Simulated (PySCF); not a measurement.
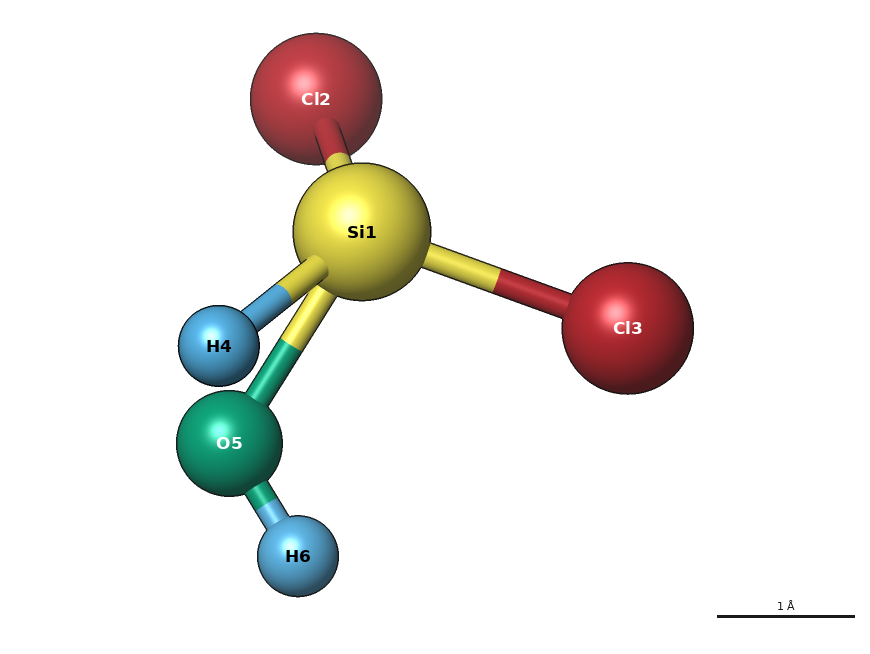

Orthographic view with a scale bar. Computed geometry: PBE0-D4/def2-TZVP saddle-point search.

Write Cartesian coordinates in Å in the frame of the picture: x to the right, y up, z towards the viewer, origin at the mean of the atomic positions.

```xyz
6
Cl2H2OSi
Si   0.15   0.75   0.19
Cl  -0.19   1.72  -1.60
Cl   2.09   0.04   0.08
H   -0.90  -0.09   1.12
O   -0.82  -0.80   0.06
H   -0.32  -1.62   0.16
```

Cost: the run behind this (6 atoms in its input) took 98 s of wall time on 4 threads of AMD EPYC. The host was shared with other jobs, which can slow a run.
